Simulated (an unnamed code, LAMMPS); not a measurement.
# Liquid (Rb,Cs)F at 1000 K (104 atoms): cost and accuracy of settings, part 2 of 3

Aim: see how far forces, energy, pressure and gap of liquid (Rb,Cs)F at 1000 K (104 atoms) move when the settings change, and what each change costs. A setting counts as converged where the r.m.s. difference of forces stays under 1 % of the r.m.s. force.

unnamed code; Kohn-Sham DFT, PBE, PAW (set soft_2), plane waves.

The cell: 41 Rb, 11 Cs and 52 F. The network of bonds at the start is that of the classical potential that made the cell. The ion parameters were fitted for water, not for melts. Only the Γ point is sampled in the main run, in a cell whose shortest periodic width is 15 Å. Spin–orbit coupling is left out.

So far. Step 4 (Functional LDA): Forces differ from the reference by 104 meV/Å r.m.s., 33 % of their size; the pressure by -2.5 GPa and the gap by -0.18 eV.

## Step 5: Support functions medium

The cell is solved in localised support functions. Besides, the program derives a nominal cutoff of 631 eV for this run, against the reference's 420.

This step: Kohn-Sham DFT, PBE, PAW (set soft_2), localised support functions (medium) (unnamed code).

Contents of input.yaml:

```yaml
crystal:
  lattice:
    - [14.8095, 0.0, 0.0]
    - [0.0, 14.8095, 0.0]
    - [0.0, 0.0, 14.8095]
  atoms:
    [... the 104 atom lines of step 3 ...]
kpoints:
  mp_grid: { grid: [1, 1, 1] }
hamiltonian:
  xc: pbe
scf:
  occupations: { method: fixed }
  eigensolver: { kind: { support_functions: { accuracy: medium } } }
  mixing: { beta: 0.4 }
  max_iter: 150
output:
  forces: true
  stress: true
  populations: true
  dos:
    method: { smearing: { sigma: 0.08 } }
    de: 0.1
    projected: { site_lists: { Cs: [Cs], F: [F], Rb: [Rb] } }
  eigenvalues: true
```

Started as:

```sh
dft run input.yaml --threads 8 --pin off --max-ram 15872MiB --backend cpu --events-out ev --progress --plain --runs-dir out
```

Numbers of over 12 decimals in the logs are rounded to 6 here.

Log:

```text
Warning: scf.eigensolver.kind.support_functions: disabling space-group detection — the functions' gradient is summed over unrotated k-points, so no spatial operation reduces the k-mesh or symmetrises the density; time reversal is kept, so that k and −k are solved as one point where they differ and the mesh holds both, and exact exchange and, on two spinor components, a DFT+U term hold to it where the run has them: [...]
Warning: basis.ecutwfc = 631 eV, auto-derived: no grid that the accuracy of the support functions lays serves the files at the lower one that their records recommend; a deck with other species or settings can derive another value
settings of this run that can trade accuracy for cost: scf.eigensolver.kind.support_functions [...]
[...]
Crystal: 104 atoms, lattice volume = 3248.039 Å³
Basis set: ecut = 631 eV, 116921 PW (Γ), exchange–correlation on 250×250×250 points (8 copies of the dense FFT grid, shifted against one another)
Bands: 500, of which v1, the nominal top of the filled ones, is band 416 counted from 1 (415 counted from 0)
Symmetry: 1 space group operations
k-points: 1
[...]
SCF iter   1: F=—  HF=-238579.319721 eV  |F-HF|=—  |Δ(HF+E_count)|=         —  Δρ=1.30e-1  dr2=6.64e2  ethr=1.00e-1
[...]
SCF iter  18: F=—  HF=-238485.698957 eV  |F-HF|=—  |Δ(HF+E_count)|=   2.06e-3  Δρ=7.88e-6  dr2=3.18e-6  ethr=8.70e-10  κ⁻¹=7.5e-5(r=7)
SCF iter  19: F=-238485.702854 eV  HF=-238485.702854 eV  |F-HF|=3.64e-8  |Δ(HF+E_count)|=   3.90e-3  Δρ=5.85e-6  dr2=1.43e-6  ethr=3.83e-10
SCF 1 converged in 19 iterations: F = -238485.742504 eV  dr2 = 1.43e-6
[...]
output.dos: on the support functions the solved levels are converged up to 6.561 eV from the Fermi level, so that the curves end at 6.042 eV, below the run's highest bands: a larger scf.n_extra_bands or scf.max_iter (beside forces or a stress its default or more) can extend them
SCF converged after 19 iterations
Stability not checked: this state was not tested for a lower state beside it, because the mixer in use, unlike msr1, does not test its closes by its own steps (another_mixer; see scf.mixing.algorithm and scf.lower_state_search)
Free energy (F): -238485.742504 eV
[...]
Internal energy: -238485.742504 eV  (E = F + TS)
E sigma→0 (E₀):  -238485.742504 eV
Fermi energy:    1.268808 eV
[...]
Σ components = -238485.742504   (vs F -238485.742504, Δ=0.00e0)
--- Forces (eV/Å), atoms counted from 1 ---
  atom   1  Rb     0.20731774     0.18125021    -0.48533826
  atom   2  Rb    -0.08345266     0.27307050    -0.28997002
  atom   3  Rb    -0.10988842     0.16257158    -0.46463435
  atom   4  Rb     0.38490838     0.21383832     0.30808801
[...]
atom 104  F      0.12875374    -0.20987273    -0.13317786
  max |Σ_I F_I| component: 1.48e-3 eV/Å
--- Stress (GPa, compression-positive) ---
       -0.160182      -0.041474       0.071543
       -0.041474      -0.264790       0.281194
        0.071543       0.281194      -0.215473
  P = ⅓ Tr σ = -0.2135 GPa (-2.135 kbar)
--- Band table (eV) ---
[...]
--- Löwdin populations: 104 sites ---
  site symbol       q [e]
     0     Rb      8.1220
     1     Rb      8.1230
     2     Rb      8.1105
[...]
103      F      7.7912
  spilling = 0.006114 (of n_electrons = 832.000000)
[...]
```

The job ended after 2.6 min (8 threads of Intel Xeon Platinum 8488C (Sapphire Rapids), shared host; peak memory 8.2 GiB).

The program notes that the band table was not solved further than the SCF left it and it switched symmetry off.

Keys that differ from the reference: support_functions.accuracy = "medium", scf.max_iter = 150 and scf.mixing.beta = 0.4.

Forces differ from the reference by 0.28 meV/Å r.m.s., 0.089 % of their size, well within a tolerance of 1 %; the energy by -3.8 meV/atom. It took 2.6 min and 19 cycles; the reference's time can't be set against it, since the two runs asked for unlike analyses.

## Step 6: K-mesh 2×2×2

Large cells are often run on few k-points; this run checks whether the reference had enough.

This step: Kohn-Sham DFT, PBE, PAW (set soft_2), plane waves (unnamed code).

input.yaml, the sections that differ from step 5:

```yaml
kpoints:
  mp_grid: { grid: [2, 2, 2] }
scf:
  occupations: { method: fixed }
# crystal, hamiltonian, output: as in step 5
```

Log:

```text
[...]
Crystal: 104 atoms, lattice volume = 3248.039 Å³
Basis set: ecut = 420 eV, 63461 PW (Γ), exchange–correlation on 200×200×200 points (8 copies of the dense FFT grid, shifted against one another)
Bands: 520, of which v1, the nominal top of the filled ones, is band 416 counted from 1 (415 counted from 0)
Symmetry: 1 space group operations
[...]
k-points: 8
[...]
SCF iter   1: F=—  HF=-238485.367033 eV  |F-HF|=—  |Δ(HF+E_count)|=         —  Δρ=1.22e-3  dr2=8.84e-2  ethr=1.77e-3  ⟨swp⟩=5.0  Hψ=14777  notcnv=0  defer=804
[...]
SCF iter   8: F=—  HF=-238485.349756 eV  |F-HF|=—  |Δ(HF+E_count)|=   6.73e-7  Δρ=5.82e-6  dr2=7.71e-7  ethr=2.69e-10  ⟨swp⟩=2.0  Hψ=6376  notcnv=0  defer=788
SCF iter   9: F=-238485.349755 eV  HF=-238485.349755 eV  |F-HF|=2.53e-9  |Δ(HF+E_count)|=   1.56e-7  Δρ=9.64e-7  dr2=3.49e-8  ethr=1.20e-11  ⟨swp⟩=17.6  Hψ=29648  notcnv=0
SCF 1 converged in 9 iterations: F = -238485.349755 eV  dr2 = 3.49e-8
[...]
SCF converged after 9 iterations
Free energy (F): -238485.349755 eV
[...]
Internal energy: -238485.349755 eV  (E = F + TS)
E sigma→0 (E₀):  -238485.349755 eV
Fermi energy:    1.268037 eV
[...]
Σ components = -238485.349755   (vs F -238485.349755, Δ=0.00e0)
--- Forces (eV/Å), atoms counted from 1 ---
  atom   1  Rb     0.20740625     0.18137755    -0.48534521
  atom   2  Rb    -0.08353865     0.27346825    -0.28994102
  atom   3  Rb    -0.10993922     0.16253939    -0.46440431
  atom   4  Rb     0.38501442     0.21389586     0.30814665
[...]
atom 104  F      0.12838662    -0.20982286    -0.13334689
  max |Σ_I F_I| component: 6.45e-5 eV/Å
--- Stress (GPa, compression-positive) ---
       -0.160658      -0.041552       0.071533
       -0.041552      -0.265846       0.280766
        0.071533       0.280766      -0.216122
  P = ⅓ Tr σ = -0.2142 GPa (-2.142 kbar)
--- Band table (eV; the first three rows and the last of 8) ---
[...]
--- Löwdin populations: 104 sites ---
  site symbol       q [e]
     0     Rb      8.1224
     1     Rb      8.1231
     2     Rb      8.1099
[...]
103      F      7.7910
  spilling = 0.006098 (of n_electrons = 832.000000)
```

Wall time 3.2 min (8 threads); peak memory 12 GiB.

The program notes that it cut back its work space to fit the memory limit.

Forces differ from the reference by 0.075 meV/Å r.m.s., 0.024 % of their size, well within a tolerance of 1 %. It took 3.2 min and 9 cycles; the reference's time can't be set against it, since the two runs asked for unlike analyses.

## Step 7: Cutoff 350 eV

A lower cutoff means fewer plane waves; the question is what that does to the forces. It goes from 420 to 350 eV.

input.yaml, the sections that differ from step 6:

```yaml
kpoints:
  mp_grid: { grid: [1, 1, 1] }
output:
  forces: true
  stress: true
  populations: true
  dos:
    method: { smearing: { sigma: 0.15 } }
    de: 0.1
    projected: { site_lists: { Cs: [Cs], F: [F], Rb: [Rb] } }
  eigenvalues: true
basis:
  ecutwfc: "350 eV"
# crystal, hamiltonian, scf: as in step 6
```

Log:

```text
Warning: basis.ecutwfc = 350 eV is below the records' recommended 420 eV, and the density's cutoff is lower with it unless basis.ecutrho_ratio is high enough to keep the records' density cutoff: compare with a run at a higher cutoff
[...]
Crystal: 104 atoms, lattice volume = 3248.039 Å³
Basis set: ecut = 350 eV, 48489 PW (Γ), exchange–correlation on 192×192×192 points (8 copies of the dense FFT grid, shifted against one another)
Bands: 520, of which v1, the nominal top of the filled ones, is band 416 counted from 1 (415 counted from 0)
Symmetry: 1 space group operations
[...]
k-points: 1
[...]
SCF iter   1: F=—  HF=-238479.695614 eV  |F-HF|=—  |Δ(HF+E_count)|=         —  Δρ=4.58e-3  dr2=2.17e-1  ethr=1.77e-3  ⟨swp⟩=5.0  Hψ=1846  notcnv=0  defer=99
[...]
SCF iter   8: F=—  HF=-238479.700181 eV  |F-HF|=—  |Δ(HF+E_count)|=   9.67e-7  Δρ=8.39e-6  dr2=1.52e-6  ethr=2.23e-10  ⟨swp⟩=2.0  Hψ=796  notcnv=0  defer=101
SCF iter   9: F=-238479.700181 eV  HF=-238479.700181 eV  |F-HF|=1.16e-10  |Δ(HF+E_count)|=   3.35e-7  Δρ=9.67e-7  dr2=3.54e-8  ethr=1.20e-11  ⟨swp⟩=18.0  Hψ=3861  notcnv=0
SCF 1 converged in 9 iterations: F = -238479.700181 eV  dr2 = 3.54e-8
[...]
SCF converged after 9 iterations
Free energy (F): -238479.700181 eV
[...]
Internal energy: -238479.700181 eV  (E = F + TS)
E sigma→0 (E₀):  -238479.700181 eV
Fermi energy:    1.263625 eV
[...]
Σ components = -238479.700181   (vs F -238479.700181, Δ=0.00e0)
--- Forces (eV/Å), atoms counted from 1 ---
  atom   1  Rb     0.20608717     0.17637627    -0.48202771
  atom   2  Rb    -0.08253603     0.27050268    -0.28712538
  atom   3  Rb    -0.11168376     0.16229500    -0.46742364
  atom   4  Rb     0.38605967     0.21521711     0.31081843
[...]
atom 104  F      0.12916216    -0.21184659    -0.13514285
  max |Σ_I F_I| component: 3.92e-5 eV/Å
--- Stress (GPa, compression-positive) ---
       -0.169271      -0.043479       0.070239
       -0.043479      -0.276854       0.281240
        0.070239       0.281240      -0.225081
  P = ⅓ Tr σ = -0.2237 GPa (-2.237 kbar)
--- Band table (eV) ---
[...]
--- Löwdin populations: 104 sites ---
  site symbol       q [e]
     0     Rb      8.1213
     1     Rb      8.1222
     2     Rb      8.1097
[...]
103      F      7.7973
  spilling = 0.005772 (of n_electrons = 832.000000)
```

Wall time 15 s (8 threads); peak memory 3.6 GiB; 1.8 min of CPU time.

The program notes that the cutoff lies under the one recommended for these potentials.

Forces differ from the reference by 2.2 meV/Å r.m.s., 0.70 % of their size, within a tolerance of 1 %; the energy by +54 meV/atom.

## Step 8: Support functions low

With localised support functions most steps grow linearly with size, though the diagonalisation grows faster unless the density matrix is cut; this run measures error and cost at this size.

This step: Kohn-Sham DFT, PBE, PAW (set soft_2), localised support functions (low) (unnamed code).

Changes to input.yaml since step 7:

```diff
@@ -13,2 +13,5 @@
   occupations: { method: fixed }
+  eigensolver: { kind: { support_functions: { accuracy: low } } }
+  mixing: { beta: 0.4 }
+  max_iter: 150
 output:
@@ -22,3 +25 @@
   eigenvalues: true
-basis:
-  ecutwfc: "350 eV"
```

Log:

```text
[...]
Crystal: 104 atoms, lattice volume = 3248.039 Å³
Basis set: ecut = 420 eV, 63461 PW (Γ), exchange–correlation on 240×240×240 points (8 copies of the dense FFT grid, shifted against one another)
Bands: 500, of which v1, the nominal top of the filled ones, is band 416 counted from 1 (415 counted from 0)
Symmetry: 1 space group operations
k-points: 1
[...]
SCF iter   1: F=—  HF=-238579.718891 eV  |F-HF|=—  |Δ(HF+E_count)|=         —  Δρ=1.31e-1  dr2=6.70e2  ethr=1.00e-1
[...]
SCF iter  15: F=—  HF=-238485.688852 eV  |F-HF|=—  |Δ(HF+E_count)|=   8.93e-3  Δρ=1.92e-5  dr2=2.43e-5  ethr=1.11e-8  κ⁻¹=1.8e-5(r=7)
SCF iter  16: F=-238485.692470 eV  HF=-238485.692469 eV  |F-HF|=1.39e-6  |Δ(HF+E_count)|=   3.62e-3  Δρ=1.13e-5  dr2=1.06e-5  ethr=2.92e-9
SCF 1 converged in 16 iterations: F = -238485.742126 eV  dr2 = 1.06e-5
[...]
SCF converged after 16 iterations
[...]
Free energy (F): -238485.742126 eV
[...]
Internal energy: -238485.742126 eV  (E = F + TS)
E sigma→0 (E₀):  -238485.742126 eV
Fermi energy:    1.268218 eV
[...]
Σ components = -238485.742126   (vs F -238485.742126, Δ=0.00e0)
--- Forces (eV/Å), atoms counted from 1 ---
  atom   1  Rb     0.20713865     0.18133705    -0.48536066
  atom   2  Rb    -0.08339102     0.27297476    -0.29007324
  atom   3  Rb    -0.10994655     0.16259341    -0.46416502
  atom   4  Rb     0.38493991     0.21364177     0.30809871
[...]
atom 104  F      0.12889539    -0.20979949    -0.13314177
  max |Σ_I F_I| component: 3.20e-3 eV/Å
--- Stress (GPa, compression-positive) ---
       -0.160746      -0.041459       0.071588
       -0.041459      -0.265378       0.281206
        0.071588       0.281206      -0.216095
  P = ⅓ Tr σ = -0.2141 GPa (-2.141 kbar)
--- Band table (eV) ---
[...]
--- Löwdin populations: 104 sites ---
  site symbol       q [e]
     0     Rb      8.1220
     1     Rb      8.1230
     2     Rb      8.1105
[...]
103      F      7.7912
  spilling = 0.006113 (of n_electrons = 832.000000)
[...]
```

The job ended after 2.1 min (8 threads; peak memory 7.9 GiB).

Keys that differ from the reference: support_functions.accuracy = "low", scf.max_iter = 150 and scf.mixing.beta = 0.4.

Forces differ from the reference by 0.36 meV/Å r.m.s., 0.11 % of their size, well within a tolerance of 1 %; the energy by -3.8 meV/atom. It took 2.1 min and 16 cycles; the reference's time can't be set against it, since the two runs asked for unlike analyses.

## Step 9: Cutoff 600 eV

The basis is enlarged, to see how much basis error the reference still holds. It goes from 420 to 600 eV.

This step: Kohn-Sham DFT, PBE, PAW (set soft_2), plane waves (unnamed code).

Changes to input.yaml since step 8:

```diff
@@ -13,5 +13,2 @@
   occupations: { method: fixed }
-  eigensolver: { kind: { support_functions: { accuracy: low } } }
-  mixing: { beta: 0.4 }
-  max_iter: 150
 output:
@@ -25 +22,3 @@
   eigenvalues: true
+basis:
+  ecutwfc: "600 eV"
```

Log:

```text
[...]
Crystal: 104 atoms, lattice volume = 3248.039 Å³
Basis set: ecut = 600 eV, 108383 PW (Γ), exchange–correlation on 240×240×240 points (8 copies of the dense FFT grid, shifted against one another)
Bands: 520, of which v1, the nominal top of the filled ones, is band 416 counted from 1 (415 counted from 0)
Symmetry: 1 space group operations
[...]
k-points: 1
[...]
SCF iter   1: F=—  HF=-238485.634916 eV  |F-HF|=—  |Δ(HF+E_count)|=         —  Δρ=1.24e-3  dr2=8.80e-2  ethr=1.77e-3  ⟨swp⟩=5.0  Hψ=1848  notcnv=0  defer=102
[...]
SCF iter   8: F=—  HF=-238485.622074 eV  |F-HF|=—  |Δ(HF+E_count)|=   6.04e-7  Δρ=5.61e-6  dr2=7.22e-7  ethr=2.77e-10  ⟨swp⟩=2.0  Hψ=795  notcnv=0  defer=101
SCF iter   9: F=-238485.622074 eV  HF=-238485.622074 eV  |F-HF|=5.59e-9  |Δ(HF+E_count)|=   1.40e-7  Δρ=1.04e-6  dr2=3.88e-8  ethr=1.20e-11  ⟨swp⟩=19.0  Hψ=3837  notcnv=0
SCF 1 converged in 9 iterations: F = -238485.622074 eV  dr2 = 3.88e-8
[...]
SCF converged after 9 iterations
Free energy (F): -238485.622074 eV
[...]
Internal energy: -238485.622074 eV  (E = F + TS)
E sigma→0 (E₀):  -238485.622074 eV
Fermi energy:    1.268381 eV
[...]
Σ components = -238485.622074   (vs F -238485.622074, Δ=0.00e0)
--- Forces (eV/Å), atoms counted from 1 ---
  atom   1  Rb     0.20716735     0.18107137    -0.48540961
  atom   2  Rb    -0.08378357     0.27325287    -0.28984221
  atom   3  Rb    -0.11004642     0.16260856    -0.46471205
  atom   4  Rb     0.38496791     0.21406298     0.30808617
[...]
atom 104  F      0.12813929    -0.20982622    -0.13332659
  max |Σ_I F_I| component: 3.60e-5 eV/Å
--- Stress (GPa, compression-positive) ---
       -0.158733      -0.041578       0.071539
       -0.041578      -0.263688       0.281021
        0.071539       0.281021      -0.214141
  P = ⅓ Tr σ = -0.2122 GPa (-2.122 kbar)
--- Band table (eV) ---
[...]
--- Löwdin populations: 104 sites ---
  site symbol       q [e]
     0     Rb      8.1221
     1     Rb      8.1231
     2     Rb      8.1105
[...]
103      F      7.7912
  spilling = 0.006113 (of n_electrons = 832.000000)
```

The job ended after 31 s (8 threads; peak memory 7.1 GiB).

Forces differ from the reference by 0.2 meV/Å r.m.s., 0.064 % of their size, well within a tolerance of 1 %; the energy by -2.6 meV/atom. It took 31 s and 9 cycles; the reference's time can't be set against it, since the two runs asked for unlike analyses.

## Step 10: Cost against change

Differences are against the plane-wave reference (Kohn-Sham DFT, PBE, PAW (set soft_2), plane waves), whose r.m.s. force component is 0.316 eV/Å. Energies are set beside the reference only for runs with its functional, potentials and electron count. The program adds a Pulay correction for the finite basis to its stress, so pressure follows the cutoff otherwise than in a code without one. Times are for 8 threads of Intel Xeon Platinum 8488C (Sapphire Rapids), shared host. The reference's time includes grids, which some other runs skip.

```
                     run  Δ force, r.m.s. (meV/Å)  share of r.m.s. force (%)  Δ energy (meV/atom)  Δ pressure (GPa)  Δ gap (eV)  cycles     time  host memory (GiB)
               reference                        -                          -                    -                 -           -       9     21 s                4.6
          functional LDA                      104                       32.8                    -             -2.53      -0.177      11     21 s                4.2
support functions medium                    0.282                     0.0893                -3.80           -1.0e-4     -4.0e-4      19  2.6 min                8.2
            k-mesh 2×2×2                    0.075                     0.0237              -0.0237           -8.0e-4      1.0e-4       9  3.2 min                 12
           cutoff 350 eV                     2.22                      0.704                 54.3           -0.0103      7.0e-4       9     15 s                3.6
   support functions low                    0.358                      0.114                -3.80           -7.0e-4      3.0e-4      16  2.1 min                7.9
           cutoff 600 eV                      0.2                     0.0635                -2.64            0.0012      1.0e-4       9     31 s                7.1
```

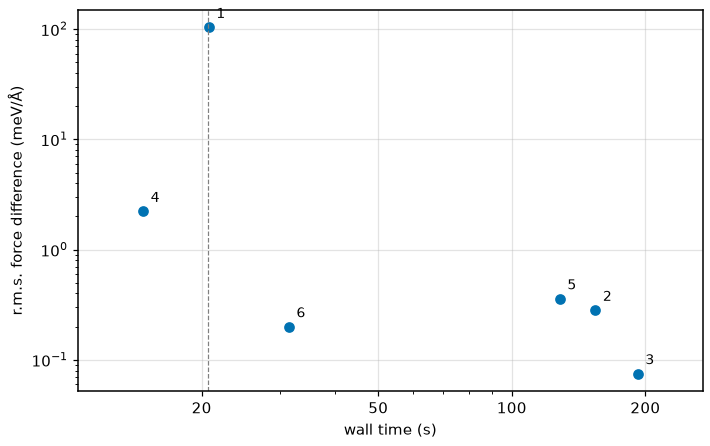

Force difference from the reference against wall time; the dashed line marks the reference's time. Points: 1 functional LDA; 2 support functions medium; 3 k-mesh 2×2×2; 4 cutoff 350 eV; 5 support functions low; 6 cutoff 600 eV.

(Continued in part 3 of 3.)

[Logs are printed without paths, hosts, clocks, repeated set-up lines and the standing remarks that a program may print on its own settings, such as how far it seeks lower states.]

[Hosts, paths, dates, database ids (printed as entryN), source tags and the programs' standing remarks are cut or masked in the printed files.]
